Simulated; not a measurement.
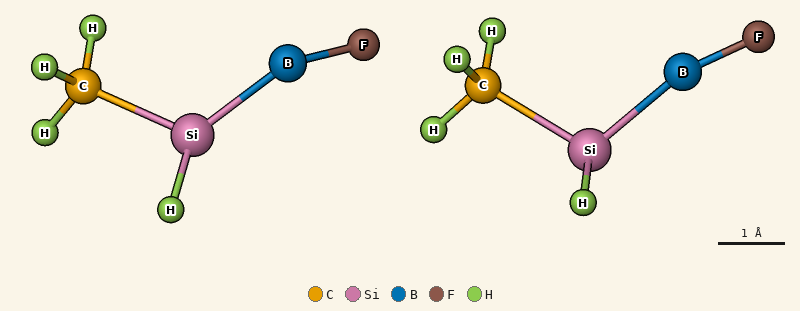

Two geometries of CH4BFSi, drawn at one scale. One is the start of a relaxation, the other its converged end. Style: ball-and-stick. Shown at a tilt.

These are results of an electronic-structure code, RKS B3LYP-D4/def2-SVP, not measurements. Set-up: no spin polarisation; force threshold 0.015 eV/Å; at most 40 steps.

Which of the two is the end point?

Answer. The right one is the relaxed one. The run was meant to prepare an end point of a later path (torsion) calculation, from a guessed geometry; whether the relaxed structure still is that end point isn't judged here. Over 6 accepted moves (7 points after the start) the energy falls by 0.377 eV. The largest force component goes from 1.7 to 0.012 eV/Å. The line search rejected the trial step at point 4 of the run, counted from 0. The atom that moves furthest after the best rigid fit is the Si atom (0.39 Å). Largest moves by element: Si 0.39 Å, F 0.36 Å, H 0.24 Å, B 0.21 Å, C 0.02 Å. Near-neighbour distances that change, for instance: B–Si 1.850 → 1.920 Å, H–Si 1.470 → 1.507 Å, B–F 1.314 → 1.279 Å, C–Si 1.904 → 1.919 Å. Among the angles between lasting bonds that change: B–Si–H 122.8° → 99.8°, Si–B–F 138.9° → 156.3°, C–Si–B 120.2° → 109.9°.

The B3LYP-D4/def2-SVP relaxation behind this (8 atoms in its input) took 44 s on one thread of Arm Neoverse N1, with a peak memory of 0.15 GiB. Command: `dft run input.yaml --threads 1 --pin off --max-ram 2048MiB --backend cpu --events-out ev --progress --plain --runs-dir out`. The host was shared, and the program was a development build.
